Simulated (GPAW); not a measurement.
**CaBr2 (2H monolayer): changed settings of a GW run in GPAW**

A base run on CaBr2 (2H monolayer), then changed inputs.

Main program and level: GPAW 26.7.0; PBE and many-body steps on it, plane waves.

## (1) Starting point

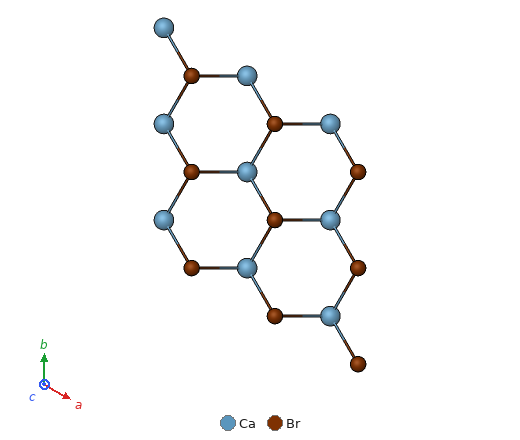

Start, viewed from above; calcium blue, bromine brown. 3×3×1 cells are drawn.

The cell holds 3 atoms: 1 Ca and 2 Br. Its edges and angles: a = 4.125 Å, b = 4.125 Å, c = 14.700 Å, α = 90.0°, β = 90.0°, γ = 120.0°. Vacuum lies along c.

Coordinates:

```cif
data_structure
_symmetry_space_group_name_H-M 'P 1'
_symmetry_Int_Tables_number 1
_cell_length_a 4.1246
_cell_length_b 4.1246
_cell_length_c 14.7000
_cell_angle_alpha 90.000
_cell_angle_beta 90.000
_cell_angle_gamma 120.000
_cell_volume 216.57
loop_
_atom_site_label
_atom_site_type_symbol
_atom_site_fract_x
_atom_site_fract_y
_atom_site_fract_z
_atom_site_occupancy
Ca1 Ca 0.33333 0.66667 0.50000 1
Br2 Br 0.66667 0.33333 0.61941 1
Br3 Br 0.66667 0.33333 0.38059 1
```

The structure was relaxed with PBE. The runs that relaxed it are not among those shown.

## (2) Base

This step: GPAW 26.7.0; G0W0 on PBE, plane waves, PAW.

G0W0 replaces the xc potential by the self-energy, built once from these orbitals. Only a window of levels is corrected, while the sums run over the empty bands that the input names.

Contents of run.py:

```python
import json
import numpy as np
from gpaw.mpi import world
from gpaw.response.g0w0 import G0W0

gw = G0W0('full.gpw',
    filename='gw',
    kpts=[0, 6],
    bands=(10, 14),
    ecut=24,
    nbands=57,
    truncation='2D',
    integrate_gamma='sphere',
    q0_correction=True,
    frequencies={'type': 'nonlinear', 'domega0': 0.15, 'omega2': 15.0},
    eta=0.1,
    nblocksmax=True)
gw.calculate()
res = {mode: {k: v for k, v in r.items() if k != 'sigma_eskwn'}
       for mode, r in gw.all_results.items()}

if world.rank == 0:
    with open('result.json', 'w') as f:
        json.dump(res, f, default=lambda x: x.tolist())
```

The run is started by

```bash
$ mpirun -n 8 gpaw python run.py
```

Numbers of over 12 decimals in the logs are rounded to 6 here.

Output:

```text
Using integrator: PointIntegrator
NonLinearFrequencyDescriptor(from 0.000 to 62.662 eV, 154 points)
Nonperiodic BCs:  [False False  True]
Using integrator: PointIntegrator
NonLinearFrequencyDescriptor(from 0.000 to 62.662 eV, 154 points)
Nonperiodic BCs:  [False False  True]
Applying analytical 2D correction to W:
    Evaluating Gamma point contribution to W on a 23x23x1 grid
  ___  _ _ _
 |   || | | |
 | | || | | |
 |__ ||_____|
 |___|

BZ k-points: Symmetries present (total): 12

  [... matrices ...]
36 k-points: 6 x 6 x 1 Monkhorst-Pack grid + [1/12,1/12,0.000000]
7 k-points in the irreducible part of the Brillouin zone
       k-points in crystal coordinates                weights
   0:     0.00000000    0.00000000    0.00000000          1/36
   1:     0.16666667    0.00000000    0.00000000          6/36
   2:     0.33333333   -0.16666667    0.00000000          6/36
   3:     0.33333333    0.00000000    0.00000000          6/36
   4:     0.33333333    0.33333333    0.00000000          2/36
   5:     0.50000000    0.33333333    0.00000000         12/36
   6:     0.50000000    0.50000000    0.00000000          3/36

Distributing spins, k-points and bands (1 x 2 x 4) over 1 process
Number of blocks: 8

Quasi particle states:
k-points (IBZ indices): [0, 6]
Band range: (10, 14)
  [... matrices ...]
Computational parameters:
Plane wave cut-off: 24 eV
Number of bands: 57
Coulomb cutoff: 2D
Broadening: 0.1 eV

fxc modes: GW
Kernel: RPA
Using full-frequency real axis integration
Summing all q:

Calculating screened Coulomb potential
2D Coulomb truncation
NonLinearFrequencyDescriptor(from 0.000 to 62.662 eV, 154 points)
Removing empty qpoint cache files...

Calculating chi0 body with:
    Ground state adapter containing:
    Number of spins: 1
    Number of kpoints: 36
    Number of irreducible kpoints: 7
    Number of completely occupied states: 12
    Number of partially occupied states: 12
    Occupied states memory: 5.81396484375 M / cpu

    Linear response parametrization:
    q_c: [1.3877787807814457e-17, 1.3877787807814457e-17, 0.0]
    Number of frequency points: 154
    Planewave cutoff: 24.0
    Number of bands: 57
    Number of planewaves: 65
    Broadening (eta): 0.1
    comm.size: 8
    kncomm.size: 1
    blockcomm.size: 8

    Memory estimate of potentially large arrays:
        chi0_wGG: 1.241016 M / cpu
Integrating chi0 body.

Symmetries of q_c:
    Direct symmetries (Uq -> q): 12
    Indirect symmetries (TUq -> q): 12
In total 24 allowed symmetries.

  [... matrices ...]
7 groups of equivalent kpoints. 80.555556% reduction.

Integral kind: spectral function
Integrating chi0 head and wings.

Symmetries of q_c:
    Direct symmetries (Uq -> q): 12
    Indirect symmetries (TUq -> q): 12
In total 24 allowed symmetries.

  [... matrices ...]
7 groups of equivalent kpoints. 80.555556% reduction.

Integral kind: spectral function wings

Calculating chi0 body with:
    Ground state adapter containing:
    Number of spins: 1
    Number of kpoints: 36
    Number of irreducible kpoints: 7
    Number of completely occupied states: 12
    Number of partially occupied states: 12
[... the further q-points ...]

Results:
f:      Occupation numbers
eps:     KS-eigenvalues [eV]
vxc:     KS vxc [eV]
exx:     Exact exchange [eV]
sigma:   Self-energies [eV]
dsigma:  Self-energy derivatives
Z:       Renormalization factors
qp:      QP-energies [eV]

k-point 0 (0): (0.000, 0.000, 0.000)                GW
band       f     eps     vxc     exx   sigma  dsigma       Z      qp
                                                                   GW
  10   1.000  -4.002 -15.957 -19.518   2.141  -0.227   0.815  -5.159
  11   1.000  -3.998 -15.188 -18.986   2.142  -0.237   0.808  -5.338
  12   0.000   0.791  -8.783  -5.062  -2.235  -0.163   0.860   2.068
  13   0.000   1.472 -13.957  -7.342  -2.933  -0.222   0.818   4.485

k-point 1 (6): (0.500, 0.500, 0.000)                GW
band       f     eps     vxc     exx   sigma  dsigma       Z      qp
                                                                   GW
  10   1.000  -4.448 -15.434 -19.263   2.209  -0.244   0.804  -5.751
  11   1.000  -3.895 -15.644 -19.346   2.160  -0.227   0.815  -5.152
  12   0.000   0.308 -10.946  -5.688  -2.650  -0.191   0.840   2.498
  13   0.000   2.290 -14.298  -7.779  -2.802  -0.222   0.819   5.333
```

Run time: 21 s. Hardware: 8 MPI ranks of Arm Neoverse V1, shared host; peak memory 2.4 GiB.

This step gave:

```yaml
g0w0_gap_on_the_points_computed: 7.220 eV
least_direct_g0w0_gap_on_the_computed_points: 7.228 eV
z_at_the_valence_top: 0.8150
z_at_the_conduction_bottom: 0.8599
starting_gap_on_the_mesh: 4.203 eV
k_of_the_valence_top: 0.5, 0.5, 0
k_of_the_conduction_bottom: 0, 0, 0
```

The gap on the mesh goes from 4.20 eV to 7.22 eV, a correction of +3.02 eV.

## (3) No empty band in the sums

run.py, as its differences from that of step 2:

```diff
@@ -9,4 +9,4 @@
     bands=(10, 14),
-    ecut=24,
-    nbands=57,
+    ecut=32,
+    nbands=12,
     truncation='2D',
```

The run is started by

```bash
$ mpirun -n 8 gpaw python run.py
```

Output:

```text
Using integrator: PointIntegrator
NonLinearFrequencyDescriptor(from 0.000 to 39.532 eV, 127 points)
Nonperiodic BCs:  [False False  True]
Using integrator: PointIntegrator
NonLinearFrequencyDescriptor(from 0.000 to 39.532 eV, 127 points)
Nonperiodic BCs:  [False False  True]
Applying analytical 2D correction to W:
    Evaluating Gamma point contribution to W on a 23x23x1 grid
  ___  _ _ _
 |   || | | |
 | | || | | |
 |__ ||_____|
 |___|

BZ k-points: Symmetries present (total): 12

  [... matrices ...]
36 k-points: 6 x 6 x 1 Monkhorst-Pack grid + [1/12,1/12,0.000000]
7 k-points in the irreducible part of the Brillouin zone
       k-points in crystal coordinates                weights
   0:     0.00000000    0.00000000    0.00000000          1/36
   1:     0.16666667    0.00000000    0.00000000          6/36
   2:     0.33333333   -0.16666667    0.00000000          6/36
   3:     0.33333333    0.00000000    0.00000000          6/36
   4:     0.33333333    0.33333333    0.00000000          2/36
   5:     0.50000000    0.33333333    0.00000000         12/36
   6:     0.50000000    0.50000000    0.00000000          3/36

Distributing spins, k-points and bands (1 x 2 x 4) over 1 process
Number of blocks: 8

Quasi particle states:
k-points (IBZ indices): [0, 6]
Band range: (10, 14)
  [... matrices ...]
Computational parameters:
Plane wave cut-off: 32 eV
Number of bands: 12
Coulomb cutoff: 2D
Broadening: 0.1 eV

fxc modes: GW
Kernel: RPA
Using full-frequency real axis integration
Summing all q:

Calculating screened Coulomb potential
2D Coulomb truncation
NonLinearFrequencyDescriptor(from 0.000 to 39.532 eV, 127 points)
Removing empty qpoint cache files...

Calculating chi0 body with:
    Ground state adapter containing:
    Number of spins: 1
    Number of kpoints: 36
[...]
q_c: [1.3877787807814457e-17, 1.3877787807814457e-17, 0.0]
    Number of frequency points: 127
    Planewave cutoff: 32.0
    Number of bands: 12
    Number of planewaves: 79
    Broadening (eta): 0.1
    comm.size: 8
    kncomm.size: 1
    blockcomm.size: 8

    Memory estimate of potentially large arrays:
        chi0_wGG: 1.511778 M / cpu
Integrating chi0 body.

Symmetries of q_c:
    Direct symmetries (Uq -> q): 12
    Indirect symmetries (TUq -> q): 12
In total 24 allowed symmetries.

  [... matrices ...]
7 groups of equivalent kpoints. 80.555556% reduction.

Integral kind: spectral function
Integrating chi0 head and wings.

Symmetries of q_c:
    Direct symmetries (Uq -> q): 12
    Indirect symmetries (TUq -> q): 12
In total 24 allowed symmetries.

  [... matrices ...]
7 groups of equivalent kpoints. 80.555556% reduction.

Integral kind: spectral function wings

Calculating chi0 body with:
    Ground state adapter containing:
    Number of spins: 1
    Number of kpoints: 36
    Number of irreducible kpoints: 7
    Number of completely occupied states: 12
    Number of partially occupied states: 12
[... the further q-points ...]

Results:
f:      Occupation numbers
eps:     KS-eigenvalues [eV]
vxc:     KS vxc [eV]
exx:     Exact exchange [eV]
sigma:   Self-energies [eV]
dsigma:  Self-energy derivatives
Z:       Renormalization factors
qp:      QP-energies [eV]

k-point 0 (0): (0.000, 0.000, 0.000)                GW
band       f     eps     vxc     exx   sigma  dsigma       Z      qp
                                                                   GW
  10   1.000  -4.002 -15.957 -19.518   0.000   0.000   1.000  -7.563
  11   1.000  -3.998 -15.188 -18.986   0.000   0.000   1.000  -7.797
  12   0.000   0.791  -8.783  -5.062   0.000   0.000   1.000   4.512
[...]
k-point 1 (6): (0.500, 0.500, 0.000)                GW
band       f     eps     vxc     exx   sigma  dsigma       Z      qp
                                                                   GW
[...]
12   0.000   0.308 -10.946  -5.688   0.000   0.000   1.000   5.566
  13   0.000   2.290 -14.298  -7.779   0.000   0.000   1.000   8.809
```

Wall time 13 s (8 MPI ranks); peak memory 2.4 GiB; 1.8 min of CPU time.

The run ended normally, though the input holds a fault or crude settings.

The fault put into this input: no empty band in the sums. It printed a gap of 12.08 eV, an artefact of the input.

## (4) Side by side

Times are wall times on 8 MPI ranks of Arm Neoverse V1, shared host, good to a factor of about two.

| run | mesh | bands | screening cutoff (eV) | DFT gap (eV) | gap on the mesh (eV) | direct (eV) | time |
| --- | --- | --- | --- | --- | --- | --- | --- |
| base | 6×6×1 | 57 | 24 | 4.203 | 7.220 | 7.228 | 21 s |

## (5) What came out

- base: 7.220 eV
- known limits: not at the basis limit; no spin-orbit coupling

Bands and cutoff are finite, so the gap is not at the basis limit. The miss can reach some tenths of an eV and take either sign; the mesh is an error of its own. These stock PAW sets were not made for GW; the filled d or f shell of Br lies in the frozen core, which bears on start and correction. In the G0W0 run levels were corrected at 2 k points alone, so a gap called «on the mesh» is the least over those, and an edge elsewhere would be missed. Mesh or cutoff lie under what a gap needs, so these runs test behaviour and cost; their gaps are not to be quoted. The many-body steps are scalar-relativistic: spin-orbit coupling is not in them.

[Paths, hosts, dates, memory and timing lines, banners, echoed tables and standing remarks are left out of the program output.]

[Logs are printed without paths, hosts, clocks, repeated set-up lines and the standing remarks that a program may print on its own settings, such as how far it seeks lower states.]

[Runs of the session that timed out or met a known fault of the program may be left out.]

[Hosts, paths, dates, database ids (printed as entryN), source tags and the programs' standing remarks are cut or masked in the printed files.]
